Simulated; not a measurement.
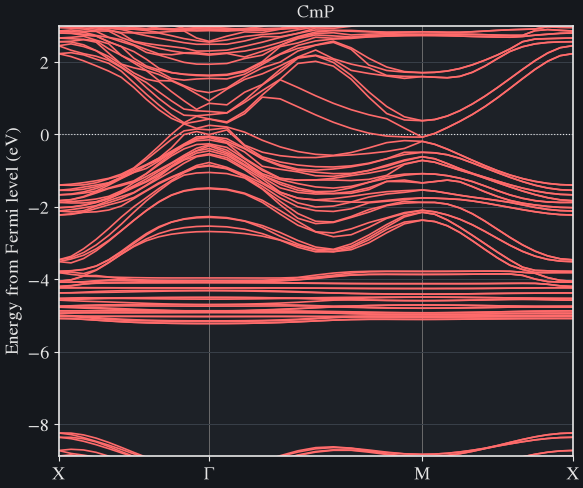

Band structure of a (100) slab cut from CmP (Fm-3m), ended by CmP planes, 8 atoms in the cell. Computed with an electronic-structure code: DFT PBE+U, spin-orbit coupling, plane waves, PAW, Ueff = 4 eV on Cm f, 7×7×1 k mesh, Gaussian smearing of 0.1 eV. Energies are counted from the Fermi level.

A metal: bands cross the Fermi level along this path. The last band that the electron count would fill rises to 0.29 eV above the Fermi level between X and Γ, leaving holes there, and the next band dips to 0.07 eV below it at M, holding electrons: an overlap of 0.36 eV. Bands cross the Fermi level on every line of the path. At X the nearest levels lie 1.40 eV below and 2.23 eV above the Fermi level.

The run is magnetic, with a net spin moment of 26.8 μB a cell, so time reversal doesn't pair the spinor levels. The run may have settled in a state above the lowest, so this need not be the ground state.

Time and hardware: the PBE+U single point with spin-orbit coupling behind this (8 atoms in its input) took 9 min of wall time on 4 threads of Intel Xeon 6975P-C (Granite Rapids), with a peak memory of 9.3 GiB. The host was shared with other jobs. The program was a development build.
